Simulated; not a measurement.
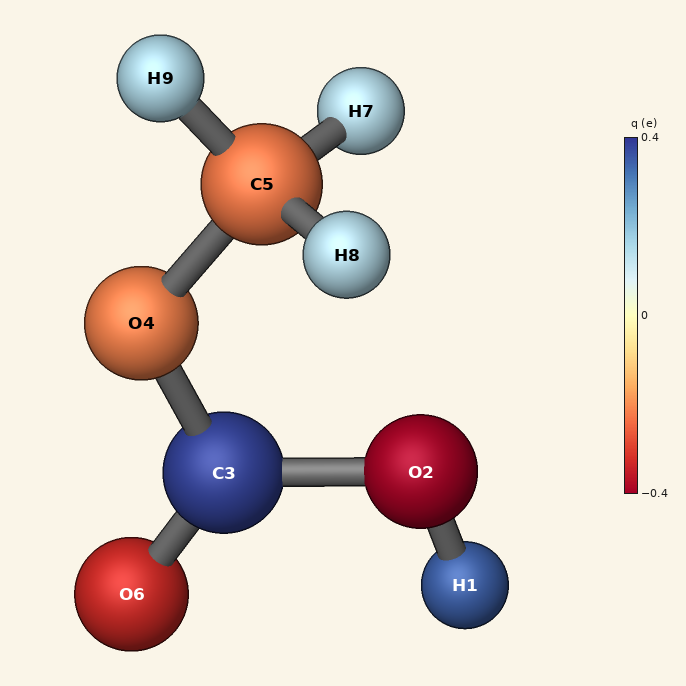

Atoms are coloured by their Mulliken charges. The geometry was computed by an optimisation with PBE0-D4/def2-TZVP. Level of theory: RKS PBE0-D4/def2-TZVP.

Give the Mulliken charges atom by atom.

```csv
atom,value (e)
H1,0.34
O2,−0.39
C3,0.38
O4,−0.21
C5,−0.22
O6,−0.33
H7,0.14
H8,0.14
H9,0.15
```

Mulliken values depend strongly on the basis set and can even reverse the polarity of a bond.

Time and hardware: the PBE0-D4/def2-TZVP run behind this (9 atoms in its input) needed 22 s on 4 threads (processor not recorded). The program was a development build.
